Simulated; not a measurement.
# Ruthenium, beta-Sn type under RPBE: structure, energy and stiffness

What does RPBE give for ruthenium in the beta-Sn type structure? We relax it, solve it on a dense k-mesh, then scale the cell to 7 volumes from 88 to 112 % of the relaxed one and try a fit of the equation of state. Spin polarisation is left out. The k-meshes are 14×14×10 for the relaxation; 27×27×19 for the dense run; 19×19×13 for the volumes.

Program: an electronic-structure code. Level of theory: DFT RPBE, plane waves (420 eV) with PAW, scalar-relativistic; PBE-made PAW files. These are calculated values, not measurements.

### Step 1. The structure to begin with

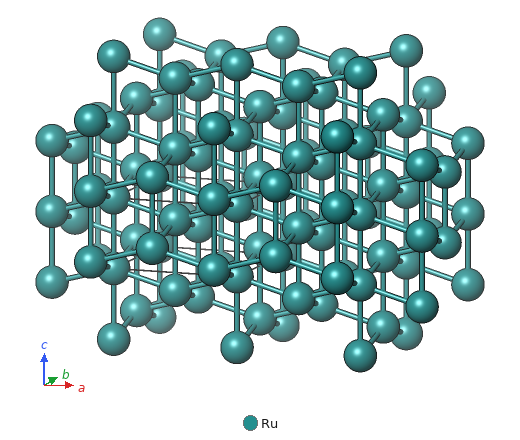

The structure, seen slightly off an axis (ruthenium teal). 2×1×2 conventional cells are drawn; the run uses a primitive one. Any atoms on the faces are drawn again on the opposite ones, and bonded neighbours outside are added.

Coordinates:

```xyz
2
Lattice="-2.3533 2.3533 1.2849 2.3533 -2.3533 1.2849 2.3533 2.3533 -1.2849" Properties=species:S:1:pos:R:3 pbc="T T T"
Ru    0.0000    0.0000    0.0000
Ru    0.0000    2.3533    0.6425
```

### Step 2. Geometry optimisation

The input, input.yaml:

```yaml
crystal:
  lattice:
    - [-2.3533498774, 2.3533498774, 1.2849290331]
    - [2.3533498774, -2.3533498774, 1.2849290331]
    - [2.3533498774, 2.3533498774, -1.2849290331]
  atoms:
    - { symbol: Ru, position: [0.0, 0.0, 0.0] }
    - { symbol: Ru, position: [0.75, 0.25, 0.5] }
hamiltonian:
  xc: rpbe
  pseudopotentials:
    kind: paw
    paw:
      Ru: "pseudopotentials/Ru.paw"
basis:
  ecutwfc: 420
  fft_grid_basis: typed
kpoints:
  mp_grid: { grid: [14, 14, 10], shift: [0, 0, 0] }
magnetization:
  spin_polarized: false
scf:
  occupations: { method: fermi_dirac, width: 0.1 }
relax:
  max_steps: 60
  f_tol: 0.01
  cell: {}
```

Output:

```text
Warning: crystal.symmetry: narrowed to the stabiliser of the k-point mesh — unitary ops 16 → 4; excluded 12 operations that carry a point of the 14×14×10 mesh (shift [0, 0, 0]) off the mesh (the run samples exactly the mesh kpoints.mp_grid names, as under crystal.symmetry.detect: false, and its converged state has the mesh's symmetry, not the crystal's; ε∞, the Born charges and the force constants of a linear response (`dielectric:` by the response, `phonons.method: dfpt`) are averaged over those of the crystal's operations that the state keeps within a tolerance, where `mesh_tensors`, `unaveraged_element` or `gamma_mean_max_change_ev_ang2` stands beside them; a row that `dielectric.field_direction` solves alone is averaged likewise, with nothing beside; a Γ-centred mesh of equal divisions is mapped onto itself by every operation and keeps the whole group, as does a half-shifted one under kpoints.further_shifts: images)
Warning: RAYON_NUM_THREADS=2 ignored (pool sized by the plan → 2); use --threads N
Engine: dft, aarch64-unknown-linux-gnu
Pseudopotentials: kind: paw
Pseudopotential: Ru, paw, valence charge 16, recommended cutoff 420 eV (normal), <dir>
Functional definition: RPBE
  parameter kappa = 0.804
  parameter beta = 0.06672455060314922
  exchange = rpbe_x(kappa = kappa, mu = beta*pi^2/3)
  correlation = pbe_c(beta = beta)
Crystal: 2 atoms, lattice volume = 28.465 Å³
Basis set: ecut = 420 eV, 541 PW (Γ), exchange–correlation on 48×48×48 points (8 copies of the dense FFT grid, shifted against one another)
Bands: 20, of which v1, the nominal top of the filled ones, is band 16 counted from 1 (15 counted from 0)
Symmetry: 4 space group operations
k-points: 534 of 1960
Non-local potential: Ru, projectors of the file, l = 0: 3, l = 1: 2, l = 2: 2, l = 3: 1
PAW form: soft (Blöchl's): semilocal exchange-correlation on the pseudo side does not see the compensation charge
PAW frozen core: Ru, regenerated for the run's functional, and the local potential with it (the file was generated under x = pbe(κ = 0.804, μ = 0.2195149727645171), c = pbe(β = 0.06672455060314922))
PAW one-centre angular grid: Ru, 590 points (default); XC on 64 Gauss nodes
Initial density: superposition of atomic densities (neutral atoms: chi_scale 0, normalization atom), corrected by the library's trained network
Initial wavefunctions: pseudopotential atomic-orbital guess
Functional: x = rpbe, c = pbe(β = 0.06672455060314922)
SCF iter   1: F=—  HF=-11769.995055 eV  |F-HF|=—  |Δ(HF+E_count)|=         —  Δρ=6.73e-3  dr2=4.99e-3  ethr=1.77e-3  ⟨swp⟩=5.1  Hψ=97862  notcnv=0  defer=60
automatic band count: the SCF goes on with 24 bands, as 20 were too few: the levels above may hold too much charge
preconditioner: auto → none  [metal: Δε(μ)=0.004 eV  Ē_g=11.068 eV  σ=0.100 eV  W_gap=0.01  n_scr=8 (ndim 8)  ℏωp=27.8 eV  f_vac=0.000  D(μ)=3.52/eV (n_scr^D=52)  sad-step TF]
SCF iter   2: F=—  HF=-11769.994187 eV  |F-HF|=—  |Δ(HF+E_count)|=   8.67e-4  Δρ=3.95e-3  dr2=1.80e-3  ethr=1.56e-5  ⟨swp⟩=2.0  Hψ=22167  notcnv=0  defer=84
SCF iter   3: F=—  HF=-11769.994200 eV  |F-HF|=—  |Δ(HF+E_count)|=   1.26e-5  Δρ=3.49e-4  dr2=1.92e-5  ethr=5.63e-6  ⟨swp⟩=2.4  Hψ=16734  notcnv=0  defer=84
SCF iter   4: F=—  HF=-11769.994227 eV  |F-HF|=—  |Δ(HF+E_count)|=   2.68e-5  Δρ=1.08e-4  dr2=1.58e-6  ethr=5.99e-8  ⟨swp⟩=2.0  Hψ=20892  notcnv=0  defer=84
iter 5 did not close the SCF: its close was put off for the readings that it lacked (scf_convergence_deferred on its scf_iter line)
SCF iter   5: F=-11769.994226 eV  HF=-11769.994226 eV  |F-HF|=1.99e-8  |Δ(HF+E_count)|=   5.50e-7  Δρ=2.11e-5  dr2=4.19e-8  ethr=4.95e-9  ⟨swp⟩=2.7  Hψ=20796  notcnv=0  defer=84
SCF iter   6: F=-11769.994226 eV  HF=-11769.994226 eV  |F-HF|=3.06e-9  |Δ(HF+E_count)|=   8.71e-9  Δρ=5.87e-6  dr2=4.68e-9  ethr=1.31e-10  ⟨swp⟩=2.0  Hψ=44150  notcnv=0
SCF 1 converged in 6 iterations: F = -11769.994226 eV  dr2 = 4.68e-9
relax step   1: F+E_penalty+E_count = -11769.99422623 eV  Δ(F+E_penalty+E_count) = +0.000e0 eV  max|allowed force component| = 4.172e-3 eV/Å  Δτ_max = 0.0000 Å  P = +26.468 GPa  Ω = 28.465 Å³  (6 SCF iters, dr2 threshold 1.00e-7 eV, accepted)
Crystal: 2 atoms, lattice volume = 31.750 Å³
Basis set: ecut = 420 eV, 617 PW (Γ), exchange–correlation on 48×48×48 points (8 copies of the dense FFT grid, shifted against one another)
Bands: 24, of which v1, the nominal top of the filled ones, is band 16 counted from 1 (15 counted from 0)
Initial density: handed on by an earlier stage of this run
Initial wavefunctions: those handed on with the density
iter 1 solved again at ethr=3.04e-5 eV; its pass at ethr=3.10e-3 eV (dr2=9.73e-3 eV) is discarded
SCF iter   1: F=—  HF=-11770.216708 eV  |F-HF|=—  |Δ(HF+E_count)|=         —  Δρ=7.28e-3  dr2=9.63e-3  ethr=3.04e-5  ⟨swp⟩=2.5  Hψ=73632  notcnv=0
preconditioner: auto → Kerker (q_TF=auto, 2.732 Å⁻¹)  [metal: Δε(μ)=0.002 eV  Ē_g=10.081 eV  σ=0.100 eV  W_gap=0.00  n_scr=16 (ndim 8)  ℏωp=26.4 eV  f_vac=0.000  D(μ)=3.84/eV (n_scr^D=54)]
SCF iter   2: F=—  HF=-11770.216256 eV  |F-HF|=—  |Δ(HF+E_count)|=   4.52e-4  Δρ=4.01e-3  dr2=3.06e-3  ethr=3.01e-5  ⟨swp⟩=1.0  Hψ=12816  notcnv=0
SCF iter   3: F=—  HF=-11770.216227 eV  |F-HF|=—  |Δ(HF+E_count)|=   2.89e-5  Δρ=5.81e-4  dr2=9.54e-5  ethr=9.56e-6  ⟨swp⟩=1.8  Hψ=15935  notcnv=0
SCF iter   4: F=—  HF=-11770.216308 eV  |F-HF|=—  |Δ(HF+E_count)|=   8.05e-5  Δρ=1.43e-4  dr2=4.14e-6  ethr=2.98e-7  ⟨swp⟩=2.1  Hψ=16474  notcnv=0
iter 5 did not close the SCF: its close was put off for the readings that it lacked (scf_convergence_deferred on its scf_iter line)
SCF iter   5: F=-11770.216309 eV  HF=-11770.216309 eV  |F-HF|=4.35e-8  |Δ(HF+E_count)|=   1.18e-6  Δρ=2.57e-5  dr2=1.03e-7  ethr=1.29e-8  ⟨swp⟩=2.2  Hψ=19709  notcnv=0
SCF iter   6: F=-11770.216309 eV  HF=-11770.216309 eV  |F-HF|=1.49e-9  |Δ(HF+E_count)|=   5.05e-8  Δρ=4.87e-6  dr2=5.60e-9  ethr=3.23e-10  ⟨swp⟩=2.0  Hψ=39792  notcnv=0
SCF 2 converged in 6 iterations: F = -11770.216309 eV  dr2 = 5.60e-9
relax step   2: F+E_penalty+E_count = -11770.21630885 eV  Δ(F+E_penalty+E_count) = -2.221e-1 eV  max|allowed force component| = 3.583e-3 eV/Å  Δτ_max = 0.0002 Å  P = -3.054 GPa  Ω = 31.750 Å³  energy of the carried Pulay correction = -2.227e-3 eV  (6 SCF iters, dr2 threshold 2.00e-7 eV, accepted)
Crystal: 2 atoms, lattice volume = 31.455 Å³
iter 1 solved again at ethr=1.36e-6 eV; its pass at ethr=3.10e-3 eV (dr2=4.36e-4 eV) is discarded
SCF iter   1: F=—  HF=-11770.229120 eV  |F-HF|=—  |Δ(HF+E_count)|=         —  Δρ=2.32e-3  dr2=3.84e-4  ethr=1.36e-6  ⟨swp⟩=2.0  Hψ=73352  notcnv=0
preconditioner: auto → Kerker (q_TF=auto, 2.736 Å⁻¹)  [metal: Δε(μ)=0.003 eV  Ē_g=10.176 eV  σ=0.100 eV  W_gap=0.01  n_scr=16 (ndim 8)  ℏωp=26.5 eV  f_vac=0.000  D(μ)=3.69/eV (n_scr^D=52)]
SCF iter   2: F=—  HF=-11770.229103 eV  |F-HF|=—  |Δ(HF+E_count)|=   1.64e-5  Δρ=1.21e-3  dr2=1.23e-4  ethr=1.20e-6  ⟨swp⟩=1.0  Hψ=12816  notcnv=0
SCF iter   3: F=—  HF=-11770.229178 eV  |F-HF|=—  |Δ(HF+E_count)|=   7.51e-5  Δρ=1.32e-4  dr2=3.99e-6  ethr=3.83e-7  ⟨swp⟩=1.0  Hψ=12816  notcnv=0
iter 4 did not close the SCF: its close was put off for the readings that it lacked (scf_convergence_deferred on its scf_iter line)
SCF iter   4: F=-11770.229179 eV  HF=-11770.229179 eV  |F-HF|=3.98e-9  |Δ(HF+E_count)|=   9.42e-8  Δρ=2.83e-5  dr2=1.38e-7  ethr=1.25e-8  ⟨swp⟩=1.4  Hψ=14793  notcnv=0
iter 5 did not close the SCF: its close was put off for the readings that it lacked (scf_convergence_deferred on its scf_iter line)
SCF iter   5: F=-11770.229179 eV  HF=-11770.229179 eV  |F-HF|=2.00e-10  |Δ(HF+E_count)|=   1.58e-8  Δρ=6.17e-6  dr2=5.65e-9  ethr=4.31e-10  ⟨swp⟩=2.1  Hψ=19353  notcnv=0
SCF iter   6: F=-11770.229179 eV  HF=-11770.229179 eV  |F-HF|=3.27e-11  |Δ(HF+E_count)|=  4.84e-10  Δρ=1.39e-6  dr2=2.50e-10  ethr=1.76e-11  ⟨swp⟩=1.7  Hψ=36568  notcnv=0
SCF 3 converged in 6 iterations: F = -11770.229179 eV  dr2 = 2.50e-10
relax step   3: F+E_penalty+E_count = -11770.22917857 eV  Δ(F+E_penalty+E_count) = -1.287e-2 eV  max|allowed force component| = 4.371e-3 eV/Å  Δτ_max = 0.0001 Å  P = -0.852 GPa  Ω = 31.455 Å³  energy of the carried Pulay correction = -2.015e-3 eV  (6 SCF iters, dr2 threshold 2.00e-7 eV, accepted)
[... from here on, the SCF cycles and remarks between the steps are left out ...]
relax step   4: F+E_penalty+E_count = -11770.24224888 eV  Δ(F+E_penalty+E_count) = -1.307e-2 eV  max|allowed force component| = 5.995e-3 eV/Å  Δτ_max = 0.0008 Å  P = +2.055 GPa  Ω = 31.171 Å³  energy of the carried Pulay correction = -1.769e-3 eV  (6 SCF iters, dr2 threshold 2.00e-7 eV, accepted)
relax step   5: F+E_penalty+E_count = -11770.24835774 eV  Δ(F+E_penalty+E_count) = -6.109e-3 eV  max|allowed force component| = 3.202e-2 eV/Å  Δτ_max = 0.0138 Å  P = -1.296 GPa  Ω = 31.675 Å³  energy of the carried Pulay correction = -2.072e-3 eV  (6 SCF iters, dr2 threshold 2.00e-7 eV, accepted)
relax step   6: F+E_penalty+E_count = -11770.28568324 eV  Δ(F+E_penalty+E_count) = -3.733e-2 eV  max|allowed force component| = 1.654e-1 eV/Å  Δτ_max = 0.0333 Å  P = -6.002 GPa  Ω = 32.242 Å³  energy of the carried Pulay correction = -2.406e-3 eV  (6 SCF iters, dr2 threshold 2.00e-7 eV, accepted)
relax step   7: F+E_penalty+E_count = -11770.41225073 eV  Δ(F+E_penalty+E_count) = -1.266e-1 eV  max|allowed force component| = 2.704e-1 eV/Å  Δτ_max = 0.0252 Å  P = -6.207 GPa  Ω = 31.913 Å³  energy of the carried Pulay correction = -2.204e-3 eV  (6 SCF iters, dr2 threshold 2.00e-7 eV, accepted)
relax step   8: F+E_penalty+E_count = -11770.62426998 eV  Δ(F+E_penalty+E_count) = -2.120e-1 eV  max|allowed force component| = 2.856e-1 eV/Å  Δτ_max = 0.0243 Å  P = -5.295 GPa  Ω = 31.355 Å³  energy of the carried Pulay correction = -1.859e-3 eV  (6 SCF iters, dr2 threshold 2.00e-7 eV, accepted)
relax step   9: F+E_penalty+E_count = -11770.89850750 eV  Δ(F+E_penalty+E_count) = -2.742e-1 eV  max|allowed force component| = 4.809e-2 eV/Å  Δτ_max = 0.0233 Å  P = -3.438 GPa  Ω = 30.703 Å³  energy of the carried Pulay correction = -1.446e-3 eV  (6 SCF iters, dr2 threshold 2.00e-7 eV, accepted)
relax step  10: F+E_penalty+E_count = -11771.13475146 eV  Δ(F+E_penalty+E_count) = -2.362e-1 eV  max|allowed force component| = 2.529e-1 eV/Å  Δτ_max = 0.0181 Å  P = -0.428 GPa  Ω = 30.021 Å³  energy of the carried Pulay correction = -1.009e-3 eV  (6 SCF iters, dr2 threshold 2.00e-7 eV, accepted)
relax step  11: F+E_penalty+E_count = -11771.24890604 eV  Δ(F+E_penalty+E_count) = -1.142e-1 eV  max|allowed force component| = 2.037e-1 eV/Å  Δτ_max = 0.0067 Å  P = +2.137 GPa  Ω = 29.303 Å³  energy of the carried Pulay correction = -5.975e-4 eV  (6 SCF iters, dr2 threshold 2.00e-7 eV, accepted)
relax step  12: F+E_penalty+E_count = -11771.25245139 eV  Δ(F+E_penalty+E_count) = -3.545e-3 eV  max|allowed force component| = 4.128e-3 eV/Å  Δτ_max = 0.0076 Å  P = -0.121 GPa  Ω = 29.417 Å³  energy of the carried Pulay correction = -6.774e-4 eV  (6 SCF iters, dr2 threshold 2.00e-7 eV, accepted)
relax step  13: F+E_penalty+E_count = -11771.25254279 eV  Δ(F+E_penalty+E_count) = -9.140e-5 eV  max|allowed force component| = 4.869e-3 eV/Å  Δτ_max = 0.0000 Å  P = -0.029 GPa  Ω = 29.419 Å³  energy of the carried Pulay correction = -6.828e-4 eV  (6 SCF iters, dr2 threshold 2.00e-7 eV, accepted)
relax step  14: F+E_penalty+E_count = -11771.25265078 eV  Δ(F+E_penalty+E_count) = -1.080e-4 eV  max|allowed force component| = 1.788e-3 eV/Å  Δτ_max = 0.0002 Å  P = +0.050 GPa  Ω = 29.407 Å³  energy of the carried Pulay correction = -6.724e-4 eV  (6 SCF iters, dr2 threshold 2.00e-7 eV, accepted)
relax step  15: F+E_penalty+E_count = -11771.25264670 eV  Δ(F+E_penalty+E_count) = +4.079e-6 eV  max|allowed force component| = 7.533e-4 eV/Å  Δτ_max = 0.0001 Å  P = -0.024 GPa  Ω = 29.414 Å³  energy of the carried Pulay correction = -6.776e-4 eV  (6 SCF iters, dr2 threshold 1.83e-8 eV, accepted)
relax step  16: F+E_penalty+E_count = -11771.34486148 eV  Δ(F+E_penalty+E_count) = -9.221e-2 eV  max|allowed force component| = 1.088e-2 eV/Å  Δτ_max = 0.0000 Å  P = +5.096 GPa  Ω = 29.414 Å³  stress off target by 7.76e0 GPa  SCF on the basis re-selected at this cell (its energy is not comparable with the rows above)  (8 SCF iters)
relax step  17: F+E_penalty+E_count = -11771.36456575 eV  Δ(F+E_penalty+E_count) = -1.970e-2 eV  max|allowed force component| = 4.679e-3 eV/Å  Δτ_max = 0.0034 Å  P = +1.368 GPa  Ω = 29.851 Å³  energy of the carried Pulay correction = -2.847e-4 eV  (6 SCF iters, dr2 threshold 2.00e-7 eV, accepted)
relax step  18: F+E_penalty+E_count = -11771.36615664 eV  Δ(F+E_penalty+E_count) = -1.591e-3 eV  max|allowed force component| = 2.073e-4 eV/Å  Δτ_max = 0.0015 Å  P = -0.143 GPa  Ω = 30.048 Å³  energy of the carried Pulay correction = -4.216e-4 eV  (6 SCF iters, dr2 threshold 2.00e-7 eV, accepted)
relax step  19: F+E_penalty+E_count = -11771.36619321 eV  Δ(F+E_penalty+E_count) = -3.658e-5 eV  max|allowed force component| = 1.450e-5 eV/Å  Δτ_max = 0.0001 Å  P = -0.003 GPa  Ω = 30.028 Å³  energy of the carried Pulay correction = -4.085e-4 eV  (6 SCF iters, dr2 threshold 1.88e-7 eV, accepted)
relax step  20: F+E_penalty+E_count = -11771.36650101 eV  Δ(F+E_penalty+E_count) = -3.078e-4 eV  max|allowed force component| = 1.015e-4 eV/Å  Δτ_max = 0.0000 Å  P = -0.039 GPa  Ω = 30.028 Å³  stress off target by 5.27e-2 GPa  SCF on the basis re-selected at this cell (its energy is not comparable with the rows above)  (6 SCF iters)
relax step  21: F+E_penalty+E_count = -11771.36650466 eV  Δ(F+E_penalty+E_count) = -3.657e-6 eV  max|allowed force component| = 1.871e-4 eV/Å  Δτ_max = 0.0000 Å  P = +0.002 GPa  Ω = 30.023 Å³  energy of the carried Pulay correction = +2.908e-6 eV  (6 SCF iters, dr2 threshold 6.94e-9 eV, accepted)
iter 1 solved again at ethr=1.49e-8 eV; its pass at ethr=3.10e-3 eV (dr2=4.78e-6 eV) is discarded
SCF iter   1: F=—  HF=-11771.366504 eV  |F-HF|=—  |Δ(HF+E_count)|=         —  Δρ=9.60e-7  dr2=5.50e-11  ethr=1.49e-8  ⟨swp⟩=3.0  Hψ=89344  notcnv=0
eigensolver tolerance schedule: the retry pair's looser diagonalisation over-reported the residual by 87013.60 of it (diagonalisation noise at 0.72 of the residual, at the tolerance the schedule requests for it); recorded, not acted on — ethr = c·dr2/N_el stays at c = 1.0e-1
SCF iter   2: F=—  HF=-11771.366502 eV  |F-HF|=—  |Δ(HF+E_count)|=   1.87e-6  Δρ=3.19e-7  dr2=9.43e-12  ethr=1.00e-12  ⟨swp⟩=3.0  Hψ=30618  notcnv=0
iter 3 did not close the SCF: its close was put off for the readings that it lacked (scf_convergence_deferred on its scf_iter line)
SCF iter   3: F=-11771.366502 eV  HF=-11771.366502 eV  |F-HF|=1.82e-12  |Δ(HF+E_count)|=  5.46e-12  Δρ=1.88e-7  dr2=2.06e-12  ethr=1.00e-12  ⟨swp⟩=1.0  Hψ=12816  notcnv=0
iter 4 did not close the SCF: its close was put off for the readings that it lacked (scf_convergence_deferred on its scf_iter line)
SCF iter   4: F=-11771.366502 eV  HF=-11771.366502 eV  |F-HF|=1.82e-12  |Δ(HF+E_count)|=  3.64e-12  Δρ=3.71e-8  dr2=4.09e-13  ethr=1.00e-12  ⟨swp⟩=1.0  Hψ=12816  notcnv=0
iter 5 did not close the SCF: its close was put off for the readings that it lacked (scf_convergence_deferred on its scf_iter line)
SCF iter   5: F=-11771.366502 eV  HF=-11771.366502 eV  |F-HF|=1.82e-12  |Δ(HF+E_count)|=  1.82e-12  Δρ=1.13e-8  dr2=5.65e-14  ethr=1.00e-12  ⟨swp⟩=1.0  Hψ=12816  notcnv=0
iter 6 did not close the SCF: its close was put off for the readings that it lacked (scf_convergence_deferred on its scf_iter line)
SCF iter   6: F=-11771.366502 eV  HF=-11771.366502 eV  |F-HF|=0.00e0  |Δ(HF+E_count)|=  3.64e-12  Δρ=2.99e-9  dr2=5.11e-16  ethr=1.00e-12  ⟨swp⟩=1.0  Hψ=12816  notcnv=0
SCF iter   7: F=-11771.366502 eV  HF=-11771.366502 eV  |F-HF|=1.82e-12  |Δ(HF+E_count)|=  1.82e-12  Δρ=1.22e-9  dr2=1.56e-16  ethr=1.00e-12  ⟨swp⟩=2.0  Hψ=36201  notcnv=0
SCF 22 converged in 7 iterations: F = -11771.366502 eV  dr2 = 1.56e-16
relax step  22: F+E_penalty+E_count = -11771.36650228 eV  Δ(F+E_penalty+E_count) = +2.378e-6 eV  max|allowed force component| = 1.870e-4 eV/Å  Δτ_max = 0.0000 Å  P = +0.002 GPa  Ω = 30.023 Å³  stress off target by 4.36e-3 GPa  SCF on the basis re-selected at this cell (its energy is not comparable with the rows above)  (7 SCF iters)
basis re-selected at this cell: Δ(F+E_penalty+E_count) = +2.378e-6 eV, ΔP = +0.000 GPa vs the last step (what re-selecting the basis moved, of the pressure what is left beyond the Pulay correction that the steps carried, after the strain that the cell walked since its last selection, with what the two solves' SCF thresholds leave and, on support functions, any second-order correction that the steps lacked; it is no measure of the basis error at this ecutwfc). This SCF's stress stands 4.36e-3 GPa from its target on what of the cell is left free (relax.cell.stress_tol is 5.00e-2 GPa) and its largest allowed force component is 1.87e-4 eV/Å (relax.f_tol is 1.00e-2 eV/Å): within both
SCF converged after 7 iterations
Free energy (F): -11771.366502 eV
Harris-Foulkes:  -11771.366502 eV  (|F-HF|=1.82e-12)
Internal energy: -11771.310566 eV  (E = F + TS)
E sigma→0 (E₀):  -11771.338534 eV
Entropy (-TS):   -0.055936 eV (-27.968 meV/atom)
Fermi energy:    20.874055 eV
--- Per-component energies (eV) ---
  E_band       = -185.030309
  E_kinetic    = 1027.058081
  E_local      = -2873.624017  (includes V_loc(G=0)·N_el)
  E_nonlocal   = 685.080837
  E_hartree    = 947.868142
  E_xc         = -380.334616
  E_vxc        = -476.806090  (∫ρ·V_xc dr)
  E_paw        = -6936.055583  (= ΣΔE_a)
  E_vpaw       = -442.475075  (= ΣTr[D̂ρ^β])
  E_aug_tail   = -0.000328  (compensation charges beyond the density's cutoff)
  E_ewald      = -4241.102687
  E_core_change = -0.200394  (= ΣΔE_core)
  E_smearing   = -0.055936  (= −TS)
  E_closure    = 0.000000  (closes the sum)
  Σ components = -11771.366502   (vs F -11771.366502, Δ=0.00e0)
--- Forces (eV/Å), atoms counted from 1 ---
  atom   1  Ru    -0.00018702     0.00018702     0.00000000
  atom   2  Ru     0.00018702    -0.00018702    -0.00000000
  max |Σ_I F_I| component: 0.00e0 eV/Å
--- Stress (GPa, compression-positive) ---
        0.004079      -0.000282       0.000968
       -0.000282       0.004079       0.000968
        0.000968       0.000968      -0.000775
  P = ⅓ Tr σ = 0.0025 GPa (0.025 kbar)
--- Relaxed structure (19 steps of the walk, 19 accepted, 3 SCFs on fresh bases) ---
  F+E_penalty+E_count = -11771.36650228 eV   max|allowed force component| = 1.870e-4 eV/Å   (the final SCF, on the basis selected at the relaxed cell)
  cell:  # Å, volume = 30.0229 Å³
    - [-3.0510789735689907, 2.636154065252627, 1.340720542835219]
    - [2.636154065252627, -3.0510789735689907, 1.340720542835219]
    - [2.293771266239799, 2.293771266239799, -2.1006562723289477]
  atoms:
    - { symbol: Ru, position: [-0.019461360672499452, 0.019461360672499452, 0.0] }
    - { symbol: Ru, position: [0.7694613606724996, 0.23053863932750052, 0.5] }
```

Run time: 3 min. Hardware: 2 threads of an Arm CPU, shared host; peak memory 0.57 GiB.

The walk, from the log:

```csv
step,energy change (meV/atom),largest force (eV/Å),pressure (GPa),volume (Å³/atom)
1,0.00,0.0042,26.47,14.233
2,-111.04,0.0036,-3.05,15.875
3,-117.48,0.0044,-0.85,15.727
4,-124.01,0.0060,2.06,15.586
5,-127.07,0.0320,-1.30,15.837
6,-145.73,0.1654,-6.00,16.121
7,-209.01,0.2704,-6.21,15.957
8,-315.02,0.2856,-5.29,15.677
9,-452.14,0.0481,-3.44,15.351
10,-570.26,0.2529,-0.43,15.010
11,-627.34,0.2037,2.14,14.652
12,-629.11,0.0041,-0.12,14.709
13,-629.16,0.0049,-0.03,14.709
14,-629.21,0.0018,0.05,14.704
15,-629.21,0.0008,-0.02,14.707
16,-675.32,0.0109,5.10,14.707
17,-685.17,0.0047,1.37,14.926
18,-685.97,0.0002,-0.14,15.024
19,-685.98,0.0000,0.00,15.014
20,-686.14,0.0001,-0.04,15.014
21,-686.14,0.0002,0.00,15.011
22,-686.14,0.0002,0.00,15.011
```

Steps that repeat a cell are solved on a basis chosen anew, so their changes of energy are no gain of the relaxation.

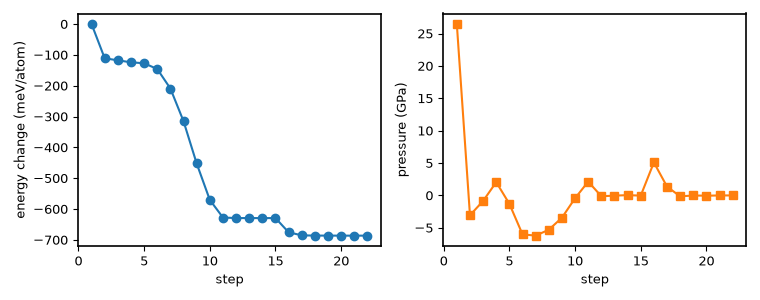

Energy and pressure over the accepted steps.

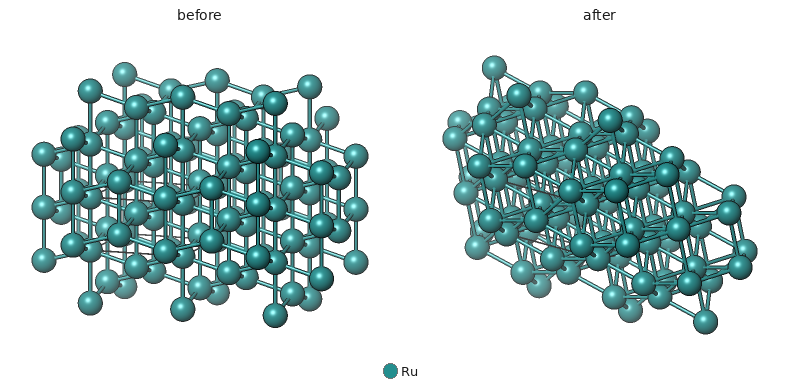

Start and end of the relaxation side by side. The cells drawn are those of the first picture.

The cell of the run, before and after:

|  | before | after | change |
| --- | --- | --- | --- |
| a (Å) | 3.568 | 4.249 | +19.1 % |
| b (Å) | 3.568 | 4.249 | +19.1 % |
| c (Å) | 3.568 | 3.865 | +8.3 % |
| α (°) | 97.45 | 103.27 | +6.0 % |
| β (°) | 97.45 | 103.27 | +6.0 % |
| γ (°) | 137.78 | 142.31 | +3.3 % |
| volume (Å³/atom) | 14.233 | 15.011 | +5.5 % |
| shortest distance (Å) | 2.439 | 2.572 | +5.4 % |
| space group (spins left aside) | I4_1/amd | Cmcm | changed |

[end of part 1 of 2]
